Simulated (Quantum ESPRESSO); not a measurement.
# Carriers in CO2 (invented, CdI2 type), part 4 of 6

Aim: where do the bands of CO2 (invented, CdI2 type) have their extrema, how heavy are electrons and holes, and what Seebeck coefficient follows?

Quantum ESPRESSO 7.5; DFT PBEsol, scalar-relativistic, plane waves, GBRV ultrasoft pseudopotentials.

So far, gap on the ground-state mesh (eV): step 2 (a first look on a coarse mesh) 4.61; step 3 (relaxing the structure) 4.79. The relaxed cell has a = 2.348, c = 5.104 Å (conventional setting).

## 5. Band mesh and path

A mesh of 18×18×8 points at fixed density shows where the extrema lie and feeds the interpolation.

Input file nscf.in:

```
&CONTROL
  verbosity = 'high'
  calculation = 'nscf'
  prefix      = 'x'
  outdir      = './tmp'
  pseudo_dir  = './pseudo'
/
&SYSTEM
  nbnd = 17
  ibrav       = 0
  nat         = 3
  ntyp        = 2
  ecutwfc     = 45.0
  ecutrho     = 270.0
  occupations = 'fixed'
/
&ELECTRONS
  diago_full_acc = .true.
  diago_thr_init = 1.0d-9
  conv_thr         = 1.0d-12
  mixing_beta      = 0.7
  electron_maxstep = 100
/
ATOMIC_SPECIES
 C      12.0110  C.upf
 O      15.9990  O.upf
CELL_PARAMETERS angstrom
     2.348070461    0.000000000    0.000000000
    -1.174035231    2.033488669    0.000000000
     0.000000000    0.000000000    5.103641151
ATOMIC_POSITIONS crystal
 C      0.000000000   0.000000000   0.000000000
 O      0.333333333   0.666666667   0.171556534
 O      0.666666667   0.333333333   0.828443466
K_POINTS automatic
 18 18 8 0 0 0
```

Command:

```bash
$ OMP_NUM_THREADS=1 mpirun -n 4 pw.x -nk 4 -in nscf.in > nscf.out
```

What it wrote:

```text
[banner, memory and clock lines left out]
Program PWSCF v.7.5

     Atomic positions and unit cell read from directory:
     ./tmp/x.save/

     Message from routine setup:
     using ibrav=0 with symmetry is DISCOURAGED, use correct ibrav instead

     G-vector sticks info

     bravais-lattice index     =            0
     lattice parameter (alat)  =       4.4372  a.u.
     unit-cell volume          =     164.4484 (a.u.)^3
     number of atoms/cell      =            3
     number of atomic types    =            2
     number of electrons       =        16.00
     number of Kohn-Sham states=           17
     kinetic-energy cutoff     =      45.0000  Ry
     charge density cutoff     =     270.0000  Ry
     Exchange-correlation= SLA  PW   PSX  PSC
                           (   1   4  10   8   0   0   0)

     celldm(1)=   4.437210  celldm(2)=   0.000000  celldm(3)=   0.000000
     celldm(4)=   0.000000  celldm(5)=   0.000000  celldm(6)=   0.000000

     crystal axes: (cart. coord. in units of alat)
               a(1) = (   1.000000   0.000000   0.000000 )
               a(2) = (  -0.500000   0.866025   0.000000 )
               a(3) = (   0.000000   0.000000   2.173547 )

     reciprocal axes: (cart. coord. in units 2 pi/alat)
               b(1) = (  1.000000  0.577350 -0.000000 )
               b(2) = (  0.000000  1.154701  0.000000 )
               b(3) = (  0.000000 -0.000000  0.460077 )

     PseudoPot. # 1 for C  read from file:
     ./pseudo/C.upf
     Pseudo is Ultrasoft + core correction, Zval =  4.0
     Using radial grid of  721 points,  4 beta functions with:
                l(1) =   0
                l(2) =   0
                l(3) =   1
                l(4) =   1
     Q(r) pseudized with  8 coefficients,  rinner =    1.100   1.100   1.100

     PseudoPot. # 2 for O  read from file:
     ./pseudo/O.upf
     Pseudo is Ultrasoft + core correction, Zval =  6.0
     Using radial grid of  737 points,  5 beta functions with:
                l(1) =   0
                l(2) =   0
                l(3) =   1
                l(4) =   1
                l(5) =   2
     Q(r) pseudized with  8 coefficients,  rinner =    0.900   0.900   0.900
                                                       0.900   0.900

     atomic species   valence    mass     pseudopotential
     C                 4.00    12.01100     C ( 1.00)
     O                 6.00    15.99900     O ( 1.00)

     12 Sym. Ops., with inversion, found

   Cartesian axes

     site n.     atom                  positions (alat units)
         1        C      tau(   1) = (   0.0000000   0.0000000   0.0000000  )
         2        O      tau(   2) = (  -0.0000000   0.5773503   0.3728862  )
         3        O      tau(   3) = (   0.5000000   0.2886751   1.8006607  )

   Crystallographic axes

     site n.     atom                  positions (cryst. coord.)
         1        C      tau(   1) = (  0.0000000  0.0000000  0.0000000  )
         2        O      tau(   2) = (  0.3333333  0.6666667  0.1715565  )
         3        O      tau(   3) = (  0.6666667  0.3333333  0.8284435  )

     number of k points=   266
                       cart. coord. in units 2pi/alat
        k(    1) = (   0.0000000   0.0000000   0.0000000), wk =   0.0007716
        k(    2) = (   0.0000000   0.0000000   0.0575097), wk =   0.0015432
        k(    3) = (   0.0000000   0.0000000   0.1150194), wk =   0.0015432
        k(    4) = (   0.0000000   0.0000000   0.1725291), wk =   0.0015432
        k(    5) = (   0.0000000   0.0000000  -0.2300387), wk =   0.0007716
        k(    6) = (   0.0000000   0.0641500   0.0000000), wk =   0.0046296
        [...]

                       cryst. coord.
        k(    1) = (   0.0000000   0.0000000   0.0000000), wk =   0.0007716
        k(    2) = (   0.0000000   0.0000000   0.1250000), wk =   0.0015432
        k(    3) = (   0.0000000   0.0000000   0.2500000), wk =   0.0015432
        k(    4) = (   0.0000000   0.0000000   0.3750000), wk =   0.0015432
        k(    5) = (   0.0000000   0.0000000  -0.5000000), wk =   0.0007716
        k(    6) = (   0.0000000   0.0555556   0.0000000), wk =   0.0046296
        [...]

     Dense  grid:    12357 G-vectors     FFT dimensions: (  24,  24,  54)

     Smooth grid:     6761 G-vectors     FFT dimensions: (  20,  20,  45)

     Dynamical RAM for                 wfc:       0.22 MB

     Dynamical RAM for     wfc (w. buffer):       0.22 MB

     Dynamical RAM for           str. fact:       0.38 MB

     Dynamical RAM for           local pot:       0.00 MB

     Dynamical RAM for          nlocal pot:       0.43 MB

     Dynamical RAM for                qrad:       1.88 MB

     Dynamical RAM for          rho,v,vnew:       1.28 MB

     Dynamical RAM for           G-vectors:       0.76 MB

     Dynamical RAM for          h,s,v(r/c):       0.05 MB

     Dynamical RAM for          <psi|beta>:       0.01 MB

     Dynamical RAM for                 psi:       0.43 MB

     Dynamical RAM for                hpsi:       0.43 MB

     Dynamical RAM for                spsi:       0.43 MB

     Dynamical RAM for      wfcinit/wfcrot:       0.44 MB

     Dynamical RAM for           addusdens:       5.23 MB

     Check: negative core charge=   -0.000004

     The potential is recalculated from file :
     ./tmp/x.save/charge-density

     Starting wfcs are   12 randomized atomic wfcs +    5 random wfcs

     Band Structure Calculation
     Davidson diagonalization with overlap

     Computing kpt #:     1  of    67 on this pool

     Computing kpt #:     2  of    67 on this pool

     Computing kpt #:     3  of    67 on this pool

     Computing kpt #:     4  of    67 on this pool

     Computing kpt #:     5  of    67 on this pool

     Computing kpt #:     6  of    67 on this pool

     Computing kpt #:     7  of    67 on this pool

     Computing kpt #:     8  of    67 on this pool

     Computing kpt #:     9  of    67 on this pool

     Computing kpt #:    10  of    67 on this pool

     Computing kpt #:    11  of    67 on this pool

     Computing kpt #:    12  of    67 on this pool

     Computing kpt #:    13  of    67 on this pool

     Computing kpt #:    14  of    67 on this pool

     Computing kpt #:    15  of    67 on this pool

     Computing kpt #:    16  of    67 on this pool

[...]
Computing kpt #:    60  of    67 on this pool

     Computing kpt #:    61  of    67 on this pool

     Computing kpt #:    62  of    67 on this pool

     Computing kpt #:    63  of    67 on this pool

     Computing kpt #:    64  of    67 on this pool

     Computing kpt #:    65  of    67 on this pool

     Computing kpt #:    66  of    67 on this pool

     Computing kpt #:    67  of    67 on this pool

     ethr =  1.00E-09,  avg # of iterations = 19.7

     End of band structure calculation

          k = 0.0000 0.0000 0.0000 (   825 PWs)   bands (ev):

   -19.9962 -14.4409  -2.2571   2.9669   2.9669   3.7465   4.1851   4.1851
    11.0403  11.0602  11.9187  11.9187  15.9627  25.7887  28.9552  30.2657
    30.7981

          k = 0.0000 0.0000 0.0575 (   843 PWs)   bands (ev):

   -19.9949 -14.4469  -2.2052   2.9666   2.9666   3.6419   4.1854   4.1854
    11.0343  11.1476  11.9177  11.9177  15.9363  25.7239  29.0467  30.3003
    30.7857

          k = 0.0000 0.0000 0.1150 (   855 PWs)   bands (ev):

   -19.9917 -14.4614  -2.0742   2.9663   2.9663   3.3894   4.1863   4.1863
    11.0330  11.3426  11.9159  11.9159  15.8701  25.5849  29.2216  30.4025
    30.7565

          k = 0.0000 0.0000 0.1725 (   842 PWs)   bands (ev):

   -19.9885 -14.4758  -1.9339   2.9661   2.9661   3.1349   4.1872   4.1872
    11.0331  11.5333  11.9143  11.9143  15.8002  25.4646  29.3409  30.5247
    30.7278

     [... levels at further points cut ...]
          k =-0.2778 0.5453-0.1725 (   831 PWs)   bands (ev):

   -14.0594 -13.0785  -7.3655  -3.2804  -2.4337  -1.4256   3.6696   4.2262
    11.6029  14.6070  15.2094  15.4656  22.3708  24.1545  24.8291  26.0581
    26.8288

     highest occupied, lowest unoccupied level (ev):     4.6551    9.4432

     XML data file, pseudopotentials, collected wavefunctions
```

Wall time 5.1 s (4 MPI ranks of Arm Neoverse V2, shared host); peak memory 0.09 GiB.

This step gave:

- gap on the band mesh: 4.788 eV

## 6. Bands along a path

The levels are followed along a path through the zone.

A path through the symmetry points, for the eye.

bands.in, as its differences from nscf.in of step 5:

```diff
@@ -2,3 +2,3 @@
   verbosity = 'high'
-  calculation = 'nscf'
+  calculation = 'bands'
   prefix      = 'x'
@@ -34,3 +34,12 @@
  O      0.666666667   0.333333333   0.828443466
-K_POINTS automatic
- 18 18 8 0 0 0
+K_POINTS crystal
+ 75
+   0.000000000  0.000000000  0.000000000 1
+   0.062500000  0.000000000  0.000000000 1
+   0.125000000  0.000000000  0.000000000 1
+   0.187500000  0.000000000  0.000000000 1
+   0.250000000  0.000000000  0.000000000 1
+   0.312500000  0.000000000  0.000000000 1
+   0.375000000  0.000000000  0.000000000 1
+   0.437500000  0.000000000  0.000000000 1
+      [... 67 more points cut here ...]
```

Command:

```bash
$ OMP_NUM_THREADS=1 mpirun -n 4 pw.x -nk 4 -in bands.in > bands.out
```

What it wrote:

```text
[banner, memory and clock lines left out]
Program PWSCF v.7.5

     Atomic positions and unit cell read from directory:
     ./tmp/x.save/

     Message from routine setup:
     using ibrav=0 with symmetry is DISCOURAGED, use correct ibrav instead

     G-vector sticks info

     bravais-lattice index     =            0
     lattice parameter (alat)  =       4.4372  a.u.
     unit-cell volume          =     164.4484 (a.u.)^3
     number of atoms/cell      =            3
     number of atomic types    =            2
     number of electrons       =        16.00
     number of Kohn-Sham states=           17
     kinetic-energy cutoff     =      45.0000  Ry
     charge density cutoff     =     270.0000  Ry
     Exchange-correlation= SLA  PW   PSX  PSC
                           (   1   4  10   8   0   0   0)

     celldm(1)=   4.437210  celldm(2)=   0.000000  celldm(3)=   0.000000
     celldm(4)=   0.000000  celldm(5)=   0.000000  celldm(6)=   0.000000

     crystal axes: (cart. coord. in units of alat)
               a(1) = (   1.000000   0.000000   0.000000 )
               a(2) = (  -0.500000   0.866025   0.000000 )
               a(3) = (   0.000000   0.000000   2.173547 )

     reciprocal axes: (cart. coord. in units 2 pi/alat)
               b(1) = (  1.000000  0.577350 -0.000000 )
               b(2) = (  0.000000  1.154701  0.000000 )
               b(3) = (  0.000000 -0.000000  0.460077 )

     PseudoPot. # 1 for C  read from file:
     ./pseudo/C.upf
     Pseudo is Ultrasoft + core correction, Zval =  4.0
     Using radial grid of  721 points,  4 beta functions with:
                l(1) =   0
                l(2) =   0
                l(3) =   1
                l(4) =   1
     Q(r) pseudized with  8 coefficients,  rinner =    1.100   1.100   1.100

     PseudoPot. # 2 for O  read from file:
     ./pseudo/O.upf
     Pseudo is Ultrasoft + core correction, Zval =  6.0
     Using radial grid of  737 points,  5 beta functions with:
                l(1) =   0
                l(2) =   0
                l(3) =   1
                l(4) =   1
                l(5) =   2
     Q(r) pseudized with  8 coefficients,  rinner =    0.900   0.900   0.900
                                                       0.900   0.900

     atomic species   valence    mass     pseudopotential
     C                 4.00    12.01100     C ( 1.00)
     O                 6.00    15.99900     O ( 1.00)

     12 Sym. Ops., with inversion, found

   Cartesian axes

     site n.     atom                  positions (alat units)
         1        C      tau(   1) = (   0.0000000   0.0000000   0.0000000  )
         2        O      tau(   2) = (  -0.0000000   0.5773503   0.3728862  )
         3        O      tau(   3) = (   0.5000000   0.2886751   1.8006607  )

   Crystallographic axes

     site n.     atom                  positions (cryst. coord.)
         1        C      tau(   1) = (  0.0000000  0.0000000  0.0000000  )
         2        O      tau(   2) = (  0.3333333  0.6666667  0.1715565  )
         3        O      tau(   3) = (  0.6666667  0.3333333  0.8284435  )

     number of k points=    75
                       cart. coord. in units 2pi/alat
        k(    1) = (   0.0000000   0.0000000   0.0000000), wk =   0.0266667
        k(    2) = (   0.0625000   0.0360844   0.0000000), wk =   0.0266667
        k(    3) = (   0.1250000   0.0721688   0.0000000), wk =   0.0266667
        k(    4) = (   0.1875000   0.1082532   0.0000000), wk =   0.0266667
        k(    5) = (   0.2500000   0.1443376   0.0000000), wk =   0.0266667
        k(    6) = (   0.3125000   0.1804220   0.0000000), wk =   0.0266667
        [...]

                       cryst. coord.
        k(    1) = (   0.0000000   0.0000000   0.0000000), wk =   0.0266667
        k(    2) = (   0.0625000   0.0000000   0.0000000), wk =   0.0266667
        k(    3) = (   0.1250000   0.0000000   0.0000000), wk =   0.0266667
        k(    4) = (   0.1875000   0.0000000   0.0000000), wk =   0.0266667
        k(    5) = (   0.2500000   0.0000000   0.0000000), wk =   0.0266667
        k(    6) = (   0.3125000   0.0000000   0.0000000), wk =   0.0266667
        [...]

     Dense  grid:    12357 G-vectors     FFT dimensions: (  24,  24,  54)

     Smooth grid:     6761 G-vectors     FFT dimensions: (  20,  20,  45)

     Dynamical RAM for                 wfc:       0.22 MB

     Dynamical RAM for     wfc (w. buffer):       0.22 MB

     Dynamical RAM for           str. fact:       0.38 MB

     Dynamical RAM for           local pot:       0.00 MB

     Dynamical RAM for          nlocal pot:       0.43 MB

     Dynamical RAM for                qrad:       1.88 MB

     Dynamical RAM for          rho,v,vnew:       1.28 MB

     Dynamical RAM for           G-vectors:       0.76 MB

     Dynamical RAM for          h,s,v(r/c):       0.05 MB

     Dynamical RAM for          <psi|beta>:       0.01 MB

     Dynamical RAM for                 psi:       0.43 MB

     Dynamical RAM for                hpsi:       0.43 MB

     Dynamical RAM for                spsi:       0.43 MB

     Dynamical RAM for      wfcinit/wfcrot:       0.44 MB

     Dynamical RAM for           addusdens:       5.23 MB

     Check: negative core charge=   -0.000004

     The potential is recalculated from file :
     ./tmp/x.save/charge-density

     Starting wfcs are   12 randomized atomic wfcs +    5 random wfcs

     Band Structure Calculation
     Davidson diagonalization with overlap

     Computing kpt #:     1  of    19 on this pool

     Computing kpt #:     2  of    19 on this pool

     Computing kpt #:     3  of    19 on this pool

     Computing kpt #:     4  of    19 on this pool

     Computing kpt #:     5  of    19 on this pool

     Computing kpt #:     6  of    19 on this pool

     Computing kpt #:     7  of    19 on this pool

     Computing kpt #:     8  of    19 on this pool

     Computing kpt #:     9  of    19 on this pool

     Computing kpt #:    10  of    19 on this pool

     Computing kpt #:    11  of    19 on this pool

     Computing kpt #:    12  of    19 on this pool

     Computing kpt #:    13  of    19 on this pool

     Computing kpt #:    14  of    19 on this pool

     Computing kpt #:    15  of    19 on this pool

     Computing kpt #:    16  of    19 on this pool

     Computing kpt #:    17  of    19 on this pool

     Computing kpt #:    18  of    19 on this pool

     Computing kpt #:    19  of    19 on this pool

     ethr =  1.00E-09,  avg # of iterations = 20.8

     End of band structure calculation

          k = 0.0000 0.0000 0.0000 (   825 PWs)   bands (ev):

   -19.9962 -14.4409  -2.2571   2.9669   2.9669   3.7465   4.1851   4.1851
    11.0403  11.0602  11.9187  11.9187  15.9627  25.7887  28.9552  30.2657
    30.7981

          k = 0.0625 0.0361 0.0000 (   833 PWs)   bands (ev):

   -19.8943 -14.3618  -2.1987   2.2681   2.6149   3.6962   4.0291   4.3668
    11.2970  11.3516  11.9409  12.0581  16.1219  25.7205  28.2734  28.9511
    31.0146

          k = 0.1250 0.0722 0.0000 (   844 PWs)   bands (ev):

   -19.5903 -14.1313  -2.0480   0.7140   1.9177   3.1390   3.9060   4.5887
    11.2868  11.9497  12.4401  12.6256  16.5500  25.5666  26.3949  28.9015
    31.6491

          k = 0.1875 0.1083 0.0000 (   840 PWs)   bands (ev):

   -19.0899 -13.7729  -2.0037  -0.9697   1.1639   2.0869   3.9951   4.6618
    10.9160  12.5679  12.9681  13.6740  17.1346  24.9331  25.4399  28.7074
    31.1178

     [... levels at further points cut ...]
          k = 0.3333 0.5774 0.0000 (   825 PWs)   bands (ev):

   -13.4866 -13.4866  -7.5565  -2.5223  -2.5223  -2.2697   3.8725   3.8725
    11.5547  15.2492  15.2492  15.3722  22.2933  23.9004  23.9004  28.6240
    28.6240

     XML data file, pseudopotentials, collected wavefunctions
```

Run time: 2.1 s. Hardware: 4 MPI ranks; peak memory 0.09 GiB; 7.9 s of CPU time.

Electronic bands along the path, in eV, zero at the Fermi or highest occupied level of the dense run; v1 is the highest filled band, c1 the lowest empty one:

```csv
point,v4,v3,v2,v1,c1,c2,c3,c4
Γ,-1.69,-0.91,-0.47,-0.47,6.38,6.41,7.26,7.26
M,-5.59,-3.29,-0.67,-0.43,4.79,8.28,9.97,11.58
K,-7.18,-6.92,-0.78,-0.78,6.90,10.59,10.59,10.72
Γ,-1.69,-0.91,-0.47,-0.47,6.38,6.41,7.26,7.26
A,-1.69,-1.63,-0.47,-0.47,6.38,6.96,7.26,7.26
L,-5.58,-3.15,-0.68,-0.44,4.81,8.40,9.99,11.07
H,-7.22,-6.95,-0.67,-0.67,7.04,10.38,10.38,10.66
A,-1.69,-1.63,-0.47,-0.47,6.38,6.96,7.26,7.26
jump to L,-5.58,-3.15,-0.68,-0.44,4.81,8.40,9.99,11.07
M,-5.59,-3.29,-0.67,-0.43,4.79,8.28,9.97,11.58
jump to H,-7.22,-6.95,-0.67,-0.67,7.04,10.38,10.38,10.66
K,-7.18,-6.92,-0.78,-0.78,6.90,10.59,10.59,10.72
```

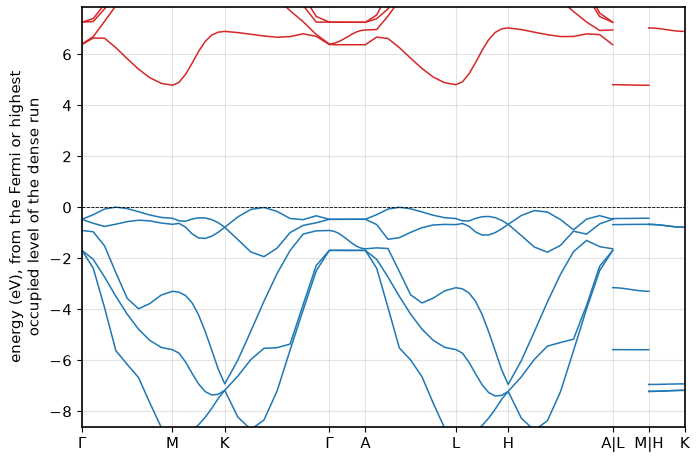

Electronic bands along the path; lines of filled and empty bands in two colours.

On this path the gap is indirect, 4.78 eV, with the valence top between Γ and M and the conduction bottom at M. The least direct gap is 5.22 eV.

[end of part 4 of 6]

[Launcher and loader lines and one remark on files are left out of these logs.]

[Logs are printed without paths, hosts, clocks, repeated set-up lines and the standing remarks that a program may print on its own settings, such as how far it seeks lower states.]

[Hosts, paths, dates, database ids (printed as entryN), source tags and the programs' standing remarks are cut or masked in the printed files.]
